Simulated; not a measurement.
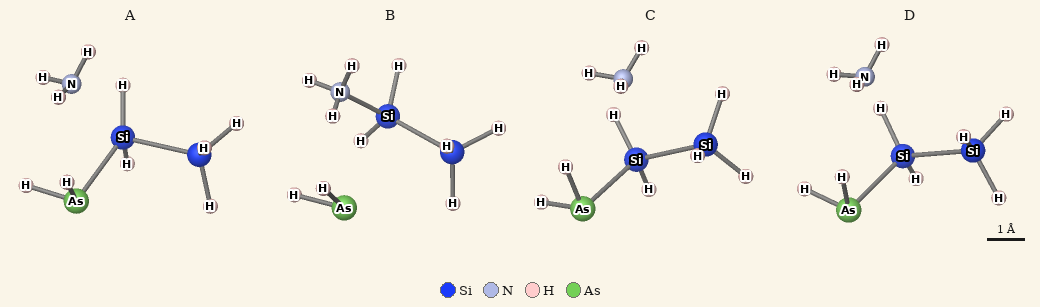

4 geometries from one relaxation of Si$_{2}$AsNH$_{10}$ (started from a transition state, displaced along its imaginary mode), in shuffled order. Style: ball-and-stick. Shown at a tilt.

These are results of RKS PBE0-D4/def2-TZVP, not measurements. Set-up: force threshold 0.005 eV/Å; at most 200 steps.

Order the frames from highest to lowest energy.

Answer. B, A, D, C. They are steps 0, 10, 17, 44, at +2.412 eV, +0.655 eV, +0.077 eV relative to the last. After 42 accepted moves (44 points after the start) the energy has fallen by 2.412 eV. Largest force component: 12 eV/Å at the start, 0.0048 eV/Å at the end. The line search rejected the trial steps at points 2, 42 of the run, counted from 0. The largest move after the best rigid fit is that of an H atom, 1.86 Å. By element the largest moves are H 1.86 Å, Si 1.26 Å, N 1.11 Å, As 0.82 Å. Near-neighbour distances that change, for instance: N–Si 1.934 → 3.234 Å, As–Si 3.222 → 2.372 Å, As–Si 3.404 → 3.839 Å, H–N 0.845 → 1.013 Å. New bonds form, among them: As–Si (3.22 → 2.37 Å). Bonds break, among them: N–Si (1.93 → 3.23 Å). Among the angles between lasting bonds that change: H–Si–Si 122.0° → 110.0°, H–Si–H 112.9° → 107.0°, H–As–H 87.1° → 92.4°.

Limits of the set-up: the start holds two separate molecules, 2.4 Å apart at their closest, whose relative position is a soft coordinate.

The PBE0-D4/def2-TZVP run behind this (14 atoms in its input) took 2 min (wall time) on 8 threads of Arm Neoverse V1. Command: `dft run in.yaml --threads 8 --pin off --events-out ev --progress --plain --max-ram 19148MiB`. The host was shared with other jobs. The program was a development build.
